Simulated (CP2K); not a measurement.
**IPEA1-xTB run of CH7FOSi2 (SMILES CO[SiH](F)[SiH3])**

Aim: the energy difference between two shapes of CH7FOSi2 at IPEA1-xTB, from 2 runs. 

The calculation is run with CP2K 2026.2.

1 further run of the same task is left out (set aside as unsound or not needed).

**1. The molecule**

CH7FOSi2 has 12 atoms, charge 0, and is taken as a singlet. SMILES: `CO[SiH](F)[SiH3]`. The shape comes from a force field and isn't a relaxed structure. This is one conformer, not always the lowest.

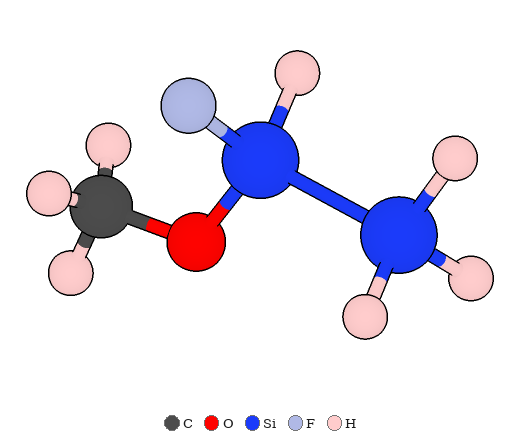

Viewed from a chosen angle; carbon dark grey, oxygen red, silicon blue, fluorine light blue, hydrogen pink.

**2. Energy and gradient at IPEA1-xTB**

Input file calc.inp:

```
&FORCE_EVAL
  METHOD QS
  &DFT
    # Quickstep
    &QS
      METHOD XTB
      EPS_DEFAULT 1.0E-10
      &XTB
        GFN_TYPE TBLITE
        &TBLITE
          METHOD IPEA1
        &END TBLITE
        CHECK_ATOMIC_CHARGES F
      &END XTB
    &END QS
    # no periodic images
    &POISSON
      PERIODIC NONE
      POISSON_SOLVER ANALYTIC
    &END POISSON
    # self-consistent field
    &SCF
      SCF_GUESS ATOMIC
      EPS_SCF 1.0E-06
      MAX_SCF 150
      ADDED_MOS 2
      &DIAGONALIZATION
        ALGORITHM STANDARD
      &END DIAGONALIZATION
      &MIXING
        METHOD DIRECT_P_MIXING
        ALPHA 0.4
      &END MIXING
    &END SCF
    &PRINT
      &MOMENTS
        PERIODIC F
        REFERENCE COM
        MAX_MOMENT 1
      &END MOMENTS
      &MO ON
        ENERGIES T
        OCCUPATION_NUMBERS T
        NDIGITS 6
        &EACH
          QS_SCF 0
        &END EACH
        ADD_LAST NUMERIC
      &END MO
      &HIRSHFELD OFF
      &END HIRSHFELD
    &END PRINT
  &END DFT
  &SUBSYS
    &CELL
      ABC 15 13.4 15.5
      PERIODIC NONE
    &END CELL
    &COORD
      UNIT bohr
      C     -2.9872791     0.3923071     3.0632460
      O     -1.6752422     1.0750652     0.8405502
      Si     0.8868485    -0.5733429     0.2362158
      F      0.4108265    -3.4880565     0.6387274
      Si     2.4626911     0.1557134    -3.8051525
      H     -1.9496304     0.7691185     4.7547399
      H     -4.6428681     1.7701065     3.1482837
      H     -3.7420357    -1.4246645     2.9421146
      H      2.8799426     0.1538237     2.2665375
      H      3.1140797     2.8897692    -4.0808636
      H      4.7811961    -1.3154384    -4.2282622
      H      0.6067911    -0.5083363    -5.7120752
    &END COORD
    &TOPOLOGY
      &CENTER_COORDINATES
      &END CENTER_COORDINATES
    &END TOPOLOGY
  &END SUBSYS
  # extra output
  &PRINT
    &FORCES ON
    &END FORCES
  &END PRINT
&END FORCE_EVAL

&GLOBAL
  PROJECT_NAME calc
  RUN_TYPE ENERGY_FORCE
  PRINT_LEVEL MEDIUM
&END GLOBAL
```

On the command line:

```console
$ OMP_NUM_THREADS=1 cp2k.psmp calc.inp > calc.out
```

Output:

```text
CP2K| version string:                                       CP2K version 2026.2
 CP2K| Input file name                                                  calc.inp

 GLOBAL| Basis set file name                                           BASIS_SET
 GLOBAL| Potential file name                                           POTENTIAL
 GLOBAL| Coordinate file name                                      __STD_INPUT__
 GLOBAL| Method name                                                        CP2K
 GLOBAL| Project name                                                       calc
 GLOBAL| Run type                                                   ENERGY_FORCE
 GLOBAL| FFT library                                                       FFTW3
 GLOBAL| Diagonalization library                                       ScaLAPACK
 GLOBAL| Global print level                                               MEDIUM
 GLOBAL| Total number of message passing processes                             1
 GLOBAL| Number of threads for this process                                    1
 GLOBAL| CPU model name                                                  UNKNOWN

 CELL| Volume [angstrom^3]:                                          3115.500000
 CELL| Vector a [angstrom]:      15.000     0.000     0.000   |a| =    15.000000
 CELL| Vector b [angstrom]:       0.000    13.400     0.000   |b| =    13.400000
 CELL| Vector c [angstrom]:       0.000     0.000    15.500   |c| =    15.500000
 CELL| Angle (b,c), alpha [degree]:                                    90.000000
 CELL| Angle (a,c), beta  [degree]:                                    90.000000
 CELL| Angle (a,b), gamma [degree]:                                    90.000000
 CELL| Numerically orthorhombic:                                             YES
 CELL| Periodicity                                                          NONE

 GENERATE|  Preliminary Number of Bonds generated:                             0
 GENERATE|  Achieved consistency in connectivity generation.

                  #####   #####        #     #   #     #       #
                 #     # #     #      #    ##### #     #   # #####  ####
                 #     # #           #       #   ###   #       #   #    #
                 #     #  #####     #        #   #  #  #   #   #   ######
                 #   # #       #   #         #   #   # #   #   #   #
                 #    #  #     #  #          #   #  #  # # #   #    #   #
                  #### #  #####  #           #   ###   ##  #   #     ###

                                   IPEA1-xTB
                                 Version 0.0

 xTB| Parameter file                                             xTB1_parameters
 xTB| Basis expansion STO-NG                                                   6
 xTB| Basis expansion STO-NG for Hydrogen                                      4
 xTB| Repulsive pair potential accuracy                               0.1000E-09
 xTB| Repulsive enhancement factor                                      0.000000
 xTB| Halogen interaction potential                                            T
 xTB| Halogen interaction potential cutoff radius                         20.000
 xTB| Nonbonded interactions                                                   F
 xTB| vdW potential type:                                              DFTD3(BJ)
 xTB| D3 Dispersion: Parameter                                         dftd3.dat
 xTB| Huckel constants ks kp kd                        1.850     2.250     2.000
 xTB| Huckel constants ksp k2sh                                  2.080     2.850
 xTB| Mataga-Nishimoto exponent                                            2.000
 xTB| Repulsion potential exponent                                         1.500
 xTB| Coordination number scaling kcn(s) kcn(p) kc     0.006    -0.003    -0.005
 xTB| Electronegativity scaling                                           -0.007
 xTB| Halogen potential scaling kxr kx2                          1.300     0.440
 xTB| SCC mixer:                                                       AUTO
 xTB| tblite accuracy:                                                 1.000E+00
 xTB| tblite SCC mixer damping:                                            0.400
 xTB| tblite SCC mixer iterations:                                           250
 xTB| tblite SCC mixer memory:                                               250
 xTB| tblite SCC mixer solver:                                         GVD
 xTB| tblite SCC mixer omega0:                                         1.000E-02
 xTB| tblite SCC mixer min weight:                                     1.000E+00
 xTB| tblite SCC mixer max weight:                                     1.000E+05
 xTB| tblite SCC mixer weight factor:                                  1.000E-02

 ATOMIC KIND INFORMATION

  1. Atomic kind: C                                     Number of atoms:       1

     Orbital Basis Set                                                 C _STO-9G

       Number of orbital shell sets:                                           3
       Number of orbital shells:                                               3
       Number of primitive Cartesian functions:                               21
       Number of Cartesian basis functions:                                    5
       Number of spherical basis functions:                                    5
       Norm type:                                                              3

     AE Potential information for                                         Carbon
       Gaussian exponent of the core charge distribution:               3.373250
       Electronic configuration (s p d ...):                       2   2   0   0

[... 115 lines left out ...]
 PW_GRID| Grid span                                                    FULLSPACE

 POISSON| Solver                                                        ANALYTIC
 POISSON| Periodicity                                                       NONE

 Extrapolation method: initial_guess

 Number of electrons:                                                         32
 Number of occupied orbitals:                                                 16
 Number of molecular orbitals:                                                47

 Number of orbital functions:                                                 47
 Number of independent orbital functions:                                     47

 SCF WAVEFUNCTION OPTIMIZATION

  Step     Update method      Time    Convergence         Total energy    Change
  ------------------------------------------------------------------------------
     1 TBLite/Diag 0.40E+00    0.0     1.15680504       -19.6530041494 -1.97E+01
     2 TBLite/Diag 0.40E+00    0.0     1.32244963       -18.6432611670  1.01E+00
     3 TBLite/Diag 0.40E+00    0.0     0.57549482       -20.1950930699 -1.55E+00
     4 TBLite/Diag 0.40E+00    0.0     0.08262831       -20.3457987757 -1.51E-01
     5 TBLite/Diag 0.40E+00    0.0     0.05709006       -20.4234148045 -7.76E-02
     6 TBLite/Diag 0.40E+00    0.0     0.04284875       -20.4514003603 -2.80E-02
     7 TBLite/Diag 0.40E+00    0.0     0.03389424       -20.4556055942 -4.21E-03
     8 TBLite/Diag 0.40E+00    0.0     0.00631239       -20.4557354570 -1.30E-04
     9 TBLite/Diag 0.40E+00    0.0     0.00167624       -20.4557246296  1.08E-05
    10 TBLite/Diag 0.40E+00    0.0     0.00192601       -20.4557360663 -1.14E-05
    11 TBLite/Diag 0.40E+00    0.0     0.00044634       -20.4557362392 -1.73E-07
    12 TBLite/Diag 0.40E+00    0.0     0.00036126       -20.4557363941 -1.55E-07
    13 TBLite/Diag 0.40E+00    0.0     0.00010891       -20.4557365125 -1.18E-07
    14 TBLite/Diag 0.40E+00    0.0     0.00001562       -20.4557365156 -3.11E-09
    15 TBLite/Diag 0.40E+00    0.0     0.00000966       -20.4557365162 -5.62E-10
    16 TBLite/Diag 0.40E+00    0.0     0.00000090       -20.4557365162 -5.20E-12

  *** SCF run converged in    16 steps ***

  Core Hamiltonian energy:                                    -20.64161140653137
  Repulsive potential energy:                                   0.16664355607096
  Electrostatic energy:                                         0.02305319592428
  Self-consistent dispersion energy:                            0.00000000000000
  Non-self consistent dispersion energy:                       -0.00382186167236
  Correction for halogen bonding:                               0.00000000000000
  Electronic entropic energy:                                  -0.00000000000000
  Fermi energy:                                                -0.29670826696357

  Total energy:                                               -20.45573651620849
  Total energy (extrapolated to T->0):                        -20.45573651620849

 MULLIKEN POPULATION ANALYSIS

  # Atom   Element   Kind        Atomic population                    Net charge
       1     C          1                 3.960801                      0.039199
       2     O          2                 6.251516                     -0.251516
       3     Si         3                 3.681900                      0.318100
[... 8 lines of this table left out ...]
      12     H          5                 1.042086                     -0.042086
 # Total charge                          32.000000                     -0.000000

 TB_DIPOLE| Dipole type                                             non-periodic
 TB_DIPOLE| Ref. Point [Bohr]      14.46893028      12.47288096      14.77227613
 TB_DIPOLE| Moment [a.u.]          -0.07958479       0.10436949       0.34556687
 TB_DIPOLE| Moment [Debye]         -0.20228435       0.26528077       0.87834328
 TB_DIPOLE| Derivative [a.u.]       0.00000000       0.00000000       0.00000000

 MO| EIGENVALUES AND OCCUPATION NUMBERS
 MO|
 MO|  Index      Eigenvalue [a.u.]        Eigenvalue [eV]             Occupation
 MO|      1              -1.006372             -27.384770               2.000000
 MO|      2              -0.986311             -26.838877               2.000000
 MO|      3              -0.782541             -21.294012               2.000000
[... 43 lines of this table left out ...]
 MO|     47              14.223579             387.043266               0.000000
 MO| Sum:                                                              32.000000
 MO| E(Fermi):           -0.296708 a.u.         -8.073843 eV
 MO| Band gap:            0.157498 a.u.          4.285744 eV

 ENERGY| Total FORCE_EVAL ( QS ) energy [hartree]            -20.455736516208493

 FORCES| Atomic forces [hartree/bohr]
 FORCES|   Atom     x               y               z               |f|
 FORCES|      1 -5.22190932E-02  8.12685539E-02 -5.57960225E-03   9.67602372E-02
 FORCES|      2  4.00858267E-02 -3.02952149E-02 -7.01730525E-03   5.07337769E-02
 FORCES|      3  2.21440778E-02  4.14868177E-02  7.70582019E-03   4.76539179E-02
[... 9 lines of this table left out ...]
 FORCES| Sum     4.64905892E-16 -1.42247325E-16  1.47451495E-17
 FORCES| Total atomic force                                       4.86404368E-16

 MEMORY| Estimated peak process memory [MiB]                                 144

 -------------------------------------------------------------------------------
 ----                             MULTIGRID INFO                            ----
 -------------------------------------------------------------------------------
 total grid count     :          8190              cutoff [a.u.]            1.00

 -------------------------------------------------------------------------------
 -                                                                             -
 -                                T I M I N G                                  -
 -                                                                             -
 -------------------------------------------------------------------------------
 SUBROUTINE                       CALLS  ASD         SELF TIME        TOTAL TIME
                                MAXIMUM       AVERAGE  MAXIMUM  AVERAGE  MAXIMUM
 CP2K                                 1  1.0    0.003    0.003    0.057    0.057
 qs_forces                            1  2.0    0.000    0.000    0.047    0.047
 qs_energies                          1  3.0    0.000    0.000    0.039    0.039
 scf_env_do_scf                       1  4.0    0.000    0.000    0.033    0.033
 scf_env_do_scf_inner_loop           16  5.0    0.002    0.002    0.033    0.033
 qs_scf_new_mos                      16  6.0    0.000    0.000    0.027    0.027
 cp_dbcsr_plus_fm_fm_t               18  7.9    0.000    0.000    0.014    0.014
 calculate_dm_sparse                 17  7.0    0.000    0.000    0.014    0.014
 dbcsr_multiply_generic              18  8.9    0.001    0.001    0.010    0.010
 eigensolver                         17  7.0    0.001    0.001    0.007    0.007
 qs_init_subsys                       1  2.0    0.002    0.002    0.007    0.007
 build_tblite_matrices                2  4.0    0.003    0.003    0.006    0.006
 copy_dbcsr_to_fm                    33  7.4    0.000    0.000    0.005    0.005
 rebuild_ks_matrix                   17  6.8    0.000    0.000    0.005    0.005
 build_tblite_ks_matrix              17  7.8    0.005    0.005    0.005    0.005
 -------------------------------------------------------------------------------

 -------------------------------------------------------------------------------
```

Wall time 0.3 s (1 thread of Arm Neoverse V1, shared host).

[end of part 1 of 2]
